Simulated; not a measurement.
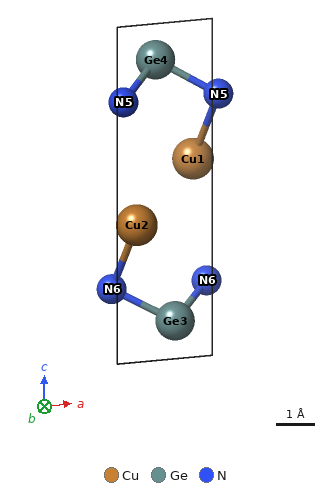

Figure 1. The input geometry (ball-and-stick view of the reduced cell, along the b axis; atoms are numbered from 1 in the order of the input). An atom can appear more than once, as a periodic image.

**CuGeN: geometry relaxation (part 1 of 3)**

CuGeN (P1, 6 atoms in the cell), computed with DFT, PBEsol, plane waves, PAW, no spin polarisation.

The structure was built on a prototype by a generator; it need not be a known phase. Figures and captions count atoms from 1; the log counts them from 0 in places.

The input
```yaml
crystal:
  lattice:
    - [1.5621015741, 0.9639223104, 9.0742121491]
    - [-1.4368656103, 0.9522290751, 9.0551201873]
    - [0.0524913432, -1.5716259345, 9.0326146685]
  atoms:
    - { symbol: Cu, position: [0.790830241, 0.7976172246, 0.8223095697] }
    - { symbol: Cu, position: [0.2047134204, 0.2044907593, 0.1836896016] }
    - { symbol: Ge, position: [0.6187177867, 0.6080620193, 0.6603561976] }
    - { symbol: Ge, position: [0.374834235, 0.4019403384, 0.3301143495] }
    - { symbol: "N", position: [0.0855713167, 0.0640527547, 0.0749675909] }
    - { symbol: "N", position: [0.880210213, 0.939295592, 0.9563851483] }
kpoints:
  mp_grid: { grid: [6, 6, 6] }
hamiltonian:
  xc: pbesol
scf:
  occupations: { method: fermi_dirac, width: 0.05 }
relax:
  f_tol: 0.01
  cell: {}
  max_steps: 120
output:
  write_density: true
  write_potential: true
  elf: true
  volumetric_format: npy
```

Run on 2 threads of Arm Neoverse V1, 24 GiB of memory available, shared host.

Launched with:
```bash
dft run input.yaml --threads 2 --pin off --max-ram 2211MiB --backend cpu --events-out ev --progress --plain --runs-dir out
```

What the program printed
```
basis.fft_grid_basis auto: the FFT boxes are laid along the combinations [[1, -1, 0], [0, 1, 0], [0, -1, 1]] of the cell's own vectors, 2.999, 9.218 and 2.931 Å long. The dense box has 24×64×20 points. Along the cell's own vectors, as sized, it would have 64×64×64, 8.53 times as many. basis.fft_grid_basis: typed keeps the cell's own vectors: state it where this run's energies or levels are differenced outside the engine with another run's, or held beside a run that keeps those vectors. Those combinations have planes normal to reciprocal vector 3, as the cell's own vectors have. Each planar average written beside output.write_density, output.write_potential has a row for each plane of the box: 20. The volumetric files lie along those combinations, not along the cell's own vectors: a cube or XSF file states them, and fields.json those of NumPy files.
Engine: dft, aarch64-unknown-linux-gnu
Pseudopotentials: kind: paw
Pseudopotential: Cu, paw, valence charge 19, recommended cutoff 420 eV (normal), Cu.paw
Pseudopotential: Ge, paw, valence charge 14, recommended cutoff 420 eV (normal), Ge.paw
Pseudopotential: N, paw, valence charge 5, recommended cutoff 420 eV (normal), N.paw
Functional definition: PBEsol
  exchange = pbesol_x
  correlation = pbesol_c
Crystal: 6 atoms, lattice volume = 68.673 Å³
Basis set: ecut = 420 eV, 1305 PW (Γ), FFT grids on a1−a2, a2, −a2+a3, exchange–correlation on 48×128×40 points (8 copies of the dense FFT grid, shifted against one another)
Bands: 46, of which v1, the nominal top of the filled ones, is band 38 counted from 1 (37 counted from 0)
Symmetry: 1 space group operations
Space group: P1 (ITA 1), of the structure as read, at distance tolerance 4.1e-5 Å
k-points: 112 of 216 (time reversal used)
Non-local potential: Cu, projectors of the file, l = 0: 3, l = 1: 2, l = 2: 3, l = 3: 1
Non-local potential: Ge, projectors of the file, l = 0: 2, l = 1: 2, l = 2: 3, l = 3: 1
Non-local potential: N, projectors of the file, l = 0: 2, l = 1: 2, l = 2: 1
PAW form: soft (Blöchl's): semilocal exchange-correlation on the pseudo side does not see the compensation charge
PAW frozen core: Cu, regenerated for the run's functional, and the local potential with it (the file was generated under x = pbe(κ = 0.804, μ = 0.2195149727645171), c = pbe(β = 0.06672455060314922))
PAW frozen core: Ge, regenerated for the run's functional, and the local potential with it (the file was generated under x = pbe(κ = 0.804, μ = 0.2195149727645171), c = pbe(β = 0.06672455060314922))
PAW frozen core: N, regenerated for the run's functional, and the local potential with it (the file was generated under x = pbe(κ = 0.804, μ = 0.2195149727645171), c = pbe(β = 0.06672455060314922))
PAW one-centre angular grid: Cu, 590 points (default); XC on 64 Gauss nodes
PAW one-centre angular grid: Ge, 590 points (default); XC on 64 Gauss nodes
PAW one-centre angular grid: N, 110 points (default); XC on 64 Gauss nodes
Initial density: superposition of atomic densities (neutral atoms: chi_scale 0, normalization atom), corrected by the library's trained network
Initial wavefunctions: pseudopotential atomic-orbital guess
Functional: x = pbesol(κ = 0.804, μ = 0.12345679012345678), c = pbesol(β = 0.046)
SCF iter   1: F=—  HF=-22438.990444 eV  |F-HF|=—  |Δ(HF+E_count)|=         —  Δρ=1.55e-2  dr2=1.37e-1  ethr=1.77e-3  ⟨swp⟩=5.7  Hψ=16512  notcnv=0  defer=149
preconditioner: auto → Kerker (q_TF=auto, 2.775 Å⁻¹)  [metal: Δε(μ)=0.028 eV  Ē_g=16.386 eV  σ=0.050 eV  W_gap=0.14  n_scr=30 (ndim 8)  ℏωp=34.7 eV  f_vac=0.000  D(μ)=0.94/eV (n_scr^D=4)]
SCF iter   2: F=—  HF=-22438.964475 eV  |F-HF|=—  |Δ(HF+E_count)|=   2.60e-2  Δρ=5.50e-3  dr2=4.42e-2  ethr=1.80e-4  ⟨swp⟩=2.0  Hψ=7950  notcnv=0  defer=259
SCF iter   3: F=—  HF=-22438.958908 eV  |F-HF|=—  |Δ(HF+E_count)|=   5.57e-3  Δρ=2.71e-3  dr2=1.60e-2  ethr=5.82e-5  ⟨swp⟩=2.0  Hψ=5335  notcnv=0  defer=259
SCF iter   4: F=—  HF=-22438.956785 eV  |F-HF|=—  |Δ(HF+E_count)|=   2.12e-3  Δρ=1.16e-3  dr2=5.07e-3  ethr=2.11e-5  ⟨swp⟩=2.1  Hψ=5846  notcnv=0  defer=259
SCF iter   5: F=—  HF=-22438.956181 eV  |F-HF|=—  |Δ(HF+E_count)|=   6.04e-4  Δρ=4.00e-4  dr2=3.48e-4  ethr=6.67e-6  ⟨swp⟩=1.1  Hψ=4909  notcnv=0  defer=259
SCF iter   6: F=—  HF=-22438.956175 eV  |F-HF|=—  |Δ(HF+E_count)|=   6.34e-6  Δρ=2.51e-4  dr2=6.86e-5  ethr=4.59e-7  ⟨swp⟩=2.0  Hψ=8208  notcnv=0  defer=259
SCF iter   7: F=—  HF=-22438.956154 eV  |F-HF|=—  |Δ(HF+E_count)|=   2.09e-5  Δρ=1.11e-4  dr2=1.24e-5  ethr=9.03e-8  ⟨swp⟩=2.0  Hψ=8250  notcnv=0  defer=259
SCF iter   8: F=—  HF=-22438.956151 eV  |F-HF|=—  |Δ(HF+E_count)|=   3.02e-6  Δρ=4.00e-5  dr2=1.20e-6  ethr=1.63e-8  ⟨swp⟩=2.0  Hψ=7857  notcnv=0  defer=259
SCF iter   9: F=—  HF=-22438.956151 eV  |F-HF|=—  |Δ(HF+E_count)|=   1.06e-7  Δρ=2.85e-5  dr2=7.70e-7  ethr=1.58e-9  ⟨swp⟩=2.0  Hψ=8660  notcnv=0  defer=259
SCF iter  10: F=—  HF=-22438.956151 eV  |F-HF|=—  |Δ(HF+E_count)|=   6.73e-8  Δρ=1.29e-5  dr2=1.59e-7  ethr=1.01e-9  ⟨swp⟩=2.0  Hψ=8093  notcnv=0  defer=259
SCF iter  11: F=-22438.956151 eV  HF=-22438.956151 eV  |F-HF|=5.78e-8  |Δ(HF+E_count)|=   3.36e-8  Δρ=4.87e-6  dr2=5.76e-8  ethr=1.32e-10  ⟨swp⟩=7.0  Hψ=29099  notcnv=0
SCF 1 converged in 11 iterations: F = -22438.956151 eV  dr2 = 5.76e-8
  greatest PAW one-centre occupation: 1.000 electrons in one spin orbital (limit 2), on the Cu atom at site 1 (counted from 0), in its partial waves of l = 0
relax step   1: F+E_penalty+E_count = -22438.95615064 eV  Δ(F+E_penalty+E_count) = +0.000e0 eV  max|allowed force component| = 3.043e0 eV/Å  Δτ_max = 0.0000 Å  P = +1.460 GPa  Ω = 68.673 Å³  (11 SCF iters, dr2 threshold 1.00e-7 eV, accepted)
Crystal: 6 atoms, lattice volume = 70.021 Å³
Basis set: ecut = 420 eV, 1325 PW (Γ), FFT grids on a1−a2, a2, −a2+a3, exchange–correlation on 48×128×40 points (8 copies of the dense FFT grid, shifted against one another)
Initial density: handed on by an earlier stage of this run
Initial wavefunctions: those handed on with the density
iter 1 solved again at ethr=9.63e-5 eV; its pass at ethr=3.10e-3 eV (dr2=7.32e-2 eV) is discarded
SCF iter   1: F=—  HF=-22439.335287 eV  |F-HF|=—  |Δ(HF+E_count)|=         —  Δρ=1.40e-2  dr2=7.37e-2  ethr=9.63e-5  ⟨swp⟩=1.9  Hψ=23071  notcnv=0
preconditioner: auto → Kerker (q_TF=auto, 2.766 Å⁻¹)  [metal: Δε(μ)=0.027 eV  Ē_g=16.401 eV  σ=0.050 eV  W_gap=0.13  n_scr=30 (ndim 8)  ℏωp=34.4 eV  f_vac=0.000  D(μ)=0.94/eV (n_scr^D=4)]
SCF iter   2: F=—  HF=-22439.325293 eV  |F-HF|=—  |Δ(HF+E_count)|=   9.99e-3  Δρ=6.85e-3  dr2=1.71e-2  ethr=9.63e-5  ⟨swp⟩=2.3  Hψ=7226  notcnv=0
SCF iter   3: F=—  HF=-22439.322233 eV  |F-HF|=—  |Δ(HF+E_count)|=   3.06e-3  Δρ=3.12e-3  dr2=6.55e-3  ethr=2.25e-5  ⟨swp⟩=2.2  Hψ=7697  notcnv=0
SCF iter   4: F=—  HF=-22439.321108 eV  |F-HF|=—  |Δ(HF+E_count)|=   1.12e-3  Δρ=7.28e-4  dr2=6.37e-4  ethr=8.62e-6  ⟨swp⟩=2.0  Hψ=6359  notcnv=0
SCF iter   5: F=—  HF=-22439.321002 eV  |F-HF|=—  |Δ(HF+E_count)|=   1.06e-4  Δρ=1.95e-4  dr2=6.46e-5  ethr=8.38e-7  ⟨swp⟩=2.0  Hψ=7178  notcnv=0
SCF iter   6: F=—  HF=-22439.320981 eV  |F-HF|=—  |Δ(HF+E_count)|=   2.06e-5  Δρ=1.18e-4  dr2=2.20e-5  ethr=8.50e-8  ⟨swp⟩=2.0  Hψ=8463  notcnv=0
SCF iter   7: F=—  HF=-22439.320979 eV  |F-HF|=—  |Δ(HF+E_count)|=   2.19e-6  Δρ=1.18e-4  dr2=1.72e-5  ethr=2.90e-8  ⟨swp⟩=2.0  Hψ=8501  notcnv=0
SCF iter   8: F=—  HF=-22439.320976 eV  |F-HF|=—  |Δ(HF+E_count)|=   3.33e-6  Δρ=2.53e-5  dr2=1.13e-6  ethr=2.26e-8  ⟨swp⟩=2.3  Hψ=8408  notcnv=0
SCF iter   9: F=-22439.320975 eV  HF=-22439.320976 eV  |F-HF|=4.67e-7  |Δ(HF+E_count)|=   1.87e-8  Δρ=2.14e-5  dr2=3.86e-7  ethr=7.89e-10  ⟨swp⟩=8.1  Hψ=37880  notcnv=0
SCF 2 converged in 9 iterations: F = -22439.320975 eV  dr2 = 3.86e-7
  Residual-converged pass: ⟨swp⟩=1.0  Hψ=5600  notcnv=0  max |occ|·‖R‖ = 6.9e-9 eV (tolerance 1.0e-8 eV)  dr2=3.86e-7  dr2_onsite=1.44e-7  max |Δocc| = 4.8e-11
relax step   2: F+E_penalty+E_count = -22439.32097514 eV  Δ(F+E_penalty+E_count) = -3.648e-1 eV  max|allowed force component| = 5.602e-1 eV/Å  Δτ_max = 0.1269 Å  P = -0.512 GPa  Ω = 70.021 Å³  energy of the carried Pulay correction = -2.826e-3 eV  (9 SCF iters, dr2 threshold 6.00e-7 eV, accepted)
[... from here on the SCF iterations and repeated set-up lines of each step are left out, up to the last step ...]
SCF 3 converged in 9 iterations: F = -22439.465527 eV  dr2 = 3.95e-7
relax step   3: F+E_penalty+E_count = -22439.46552657 eV  Δ(F+E_penalty+E_count) = -1.446e-1 eV  max|allowed force component| = 2.060e-1 eV/Å  Δτ_max = 0.0794 Å  P = +0.622 GPa  Ω = 69.649 Å³  energy of the carried Pulay correction = -2.051e-3 eV  (9 SCF iters, dr2 threshold 6.00e-7 eV, accepted)
SCF 4 converged in 9 iterations: F = -22439.611359 eV  dr2 = 4.97e-7
relax step   4: F+E_penalty+E_count = -22439.61135889 eV  Δ(F+E_penalty+E_count) = -1.458e-1 eV  max|allowed force component| = 7.198e-1 eV/Å  Δτ_max = 0.1672 Å  P = -0.627 GPa  Ω = 71.344 Å³  energy of the carried Pulay correction = -5.547e-3 eV  (9 SCF iters, dr2 threshold 6.00e-7 eV, accepted)
SCF 5 converged in 11 iterations: F = -22439.806882 eV  dr2 = 3.27e-7
relax step   5: F+E_penalty+E_count = -22439.80688215 eV  Δ(F+E_penalty+E_count) = -1.955e-1 eV  max|allowed force component| = 6.605e-1 eV/Å  Δτ_max = 0.1947 Å  P = -0.605 GPa  Ω = 72.214 Å³  energy of the carried Pulay correction = -7.307e-3 eV  (11 SCF iters, dr2 threshold 6.00e-7 eV, accepted)
SCF 6 converged in 10 iterations: F = -22439.995496 eV  dr2 = 2.21e-7
relax step   6: F+E_penalty+E_count = -22439.99549591 eV  Δ(F+E_penalty+E_count) = -1.886e-1 eV  max|allowed force component| = 3.132e-1 eV/Å  Δτ_max = 0.2000 Å  P = +0.381 GPa  Ω = 72.168 Å³  energy of the carried Pulay correction = -7.215e-3 eV  (10 SCF iters, dr2 threshold 6.00e-7 eV, accepted)
SCF 7 converged in 10 iterations: F = -22440.097857 eV  dr2 = 1.91e-7
relax step   7: F+E_penalty+E_count = -22440.09785730 eV  Δ(F+E_penalty+E_count) = -1.024e-1 eV  max|allowed force component| = 7.398e-1 eV/Å  Δτ_max = 0.1951 Å  P = +1.915 GPa  Ω = 72.354 Å³  energy of the carried Pulay correction = -7.588e-3 eV  (10 SCF iters, dr2 threshold 6.00e-7 eV, accepted)
SCF 8 converged in 11 iterations: F = -22440.220618 eV  dr2 = 4.52e-7
relax step   8: F+E_penalty+E_count = -22440.22061781 eV  Δ(F+E_penalty+E_count) = -1.228e-1 eV  max|allowed force component| = 4.981e-1 eV/Å  Δτ_max = 0.2000 Å  P = -0.055 GPa  Ω = 73.633 Å³  energy of the carried Pulay correction = -1.013e-2 eV  (11 SCF iters, dr2 threshold 6.00e-7 eV, accepted)
SCF 9 converged in 11 iterations: F = -22440.306824 eV  dr2 = 2.52e-7
relax step   9: F+E_penalty+E_count = -22440.30682442 eV  Δ(F+E_penalty+E_count) = -8.621e-2 eV  max|allowed force component| = 4.838e-2 eV/Å  Δτ_max = 0.1845 Å  P = +0.643 GPa  Ω = 73.857 Å³  energy of the carried Pulay correction = -1.058e-2 eV  (11 SCF iters, dr2 threshold 6.00e-7 eV, accepted)
SCF 10 converged in 8 iterations: F = -22440.313090 eV  dr2 = 1.92e-7
relax step  10: F+E_penalty+E_count = -22440.31309019 eV  Δ(F+E_penalty+E_count) = -6.266e-3 eV  max|allowed force component| = 4.178e-2 eV/Å  Δτ_max = 0.0521 Å  P = +0.489 GPa  Ω = 73.969 Å³  energy of the carried Pulay correction = -1.079e-2 eV  (8 SCF iters, dr2 threshold 6.00e-7 eV, accepted)
SCF 11 converged in 9 iterations: F = -22440.286268 eV  dr2 = 3.33e-7
relax step  11: F+E_penalty+E_count = -22440.28626850 eV  Δ(F+E_penalty+E_count) = +2.682e-2 eV  max|allowed force component| = 2.908e-1 eV/Å  Δτ_max = 0.1102 Å  P = -0.959 GPa  Ω = 75.066 Å³  energy of the carried Pulay correction = -1.293e-2 eV  (9 SCF iters, dr2 threshold 6.00e-7 eV, rejected (line search))
SCF 12 converged in 15 iterations: F = -22440.314289 eV  dr2 = 2.75e-11
relax step  12: F+E_penalty+E_count = -22440.31428881 eV  Δ(F+E_penalty+E_count) = -1.199e-3 eV  max|allowed force component| = 3.558e-2 eV/Å  Δτ_max = 0.0274 Å  P = -0.281 GPa  Ω = 74.369 Å³  energy of the carried Pulay correction = -1.158e-2 eV  (15 SCF iters, accepted)
SCF 13 converged in 7 iterations: F = -22440.315530 eV  dr2 = 3.52e-7
relax step  13: F+E_penalty+E_count = -22440.31552957 eV  Δ(F+E_penalty+E_count) = -1.241e-3 eV  max|allowed force component| = 1.001e-2 eV/Å  Δτ_max = 0.0449 Å  P = -0.013 GPa  Ω = 74.267 Å³  energy of the carried Pulay correction = -1.138e-2 eV  (7 SCF iters, dr2 threshold 6.00e-7 eV, accepted)
SCF 14 converged in 6 iterations: F = -22440.315929 eV  dr2 = 6.86e-8
relax step  14: F+E_penalty+E_count = -22440.31592858 eV  Δ(F+E_penalty+E_count) = -3.990e-4 eV  max|allowed force component| = 4.848e-3 eV/Å  Δτ_max = 0.0105 Å  P = -0.052 GPa  Ω = 74.281 Å³  energy of the carried Pulay correction = -1.141e-2 eV  (6 SCF iters, dr2 threshold 2.49e-7 eV, accepted)
SCF 15 converged in 6 iterations: F = -22440.315990 eV  dr2 = 2.26e-8
relax step  15: F+E_penalty+E_count = -22440.31598958 eV  Δ(F+E_penalty+E_count) = -6.100e-5 eV  max|allowed force component| = 6.505e-3 eV/Å  Δτ_max = 0.0021 Å  P = -0.009 GPa  Ω = 74.255 Å³  energy of the carried Pulay correction = -1.136e-2 eV  (6 SCF iters, dr2 threshold 2.46e-8 eV, accepted)
SCF 16 converged in 10 iterations: F = -22440.356486 eV  dr2 = 1.26e-11
relax step  16: F+E_penalty+E_count = -22440.35648622 eV  Δ(F+E_penalty+E_count) = -4.050e-2 eV  max|allowed force component| = 8.736e-3 eV/Å  Δτ_max = 0.0000 Å  P = +0.747 GPa  Ω = 74.255 Å³  stress off target by 1.79e0 GPa  SCF on the basis re-selected at this cell (its energy is not comparable with the rows above)  (10 SCF iters)
SCF 17 converged in 7 iterations: F = -22440.360616 eV  dr2 = 1.43e-7
relax step  17: F+E_penalty+E_count = -22440.36061558 eV  Δ(F+E_penalty+E_count) = -4.129e-3 eV  max|allowed force component| = 1.889e-2 eV/Å  Δτ_max = 0.0118 Å  P = +0.043 GPa  Ω = 74.619 Å³  energy of the carried Pulay correction = -7.404e-4 eV  (7 SCF iters, dr2 threshold 6.00e-7 eV, accepted)
SCF 18 converged in 7 iterations: F = -22440.361436 eV  dr2 = 6.63e-8
relax step  18: F+E_penalty+E_count = -22440.36143562 eV  Δ(F+E_penalty+E_count) = -8.200e-4 eV  max|allowed force component| = 6.925e-3 eV/Å  Δτ_max = 0.0211 Å  P = +0.009 GPa  Ω = 74.647 Å³  energy of the carried Pulay correction = -7.965e-4 eV  (7 SCF iters, dr2 threshold 4.05e-7 eV, accepted)
SCF 19 converged in 6 iterations: F = -22440.361566 eV  dr2 = 3.14e-8
relax step  19: F+E_penalty+E_count = -22440.36156571 eV  Δ(F+E_penalty+E_count) = -1.301e-4 eV  max|allowed force component| = 1.979e-3 eV/Å  Δτ_max = 0.0051 Å  P = -0.007 GPa  Ω = 74.650 Å³  energy of the carried Pulay correction = -8.047e-4 eV  (6 SCF iters, dr2 threshold 7.84e-8 eV, accepted)
SCF 20 converged in 7 iterations: F = -22440.362642 eV  dr2 = 3.96e-12
relax step  20: F+E_penalty+E_count = -22440.36264196 eV  Δ(F+E_penalty+E_count) = -1.076e-3 eV  max|allowed force component| = 2.257e-3 eV/Å  Δτ_max = 0.0000 Å  P = -0.004 GPa  Ω = 74.650 Å³  stress off target by 5.59e-2 GPa  SCF on the basis re-selected at this cell (its energy is not comparable with the rows above)  (7 SCF iters)
SCF 21 converged in 6 iterations: F = -22440.362675 eV  dr2 = 6.53e-9
```

Run time: the PBEsol relaxation behind this (6 atoms in its input) took 9.9 min of wall time on 2 threads of Arm Neoverse V1. The machine was shared, so the time is rough. The program was a development build.
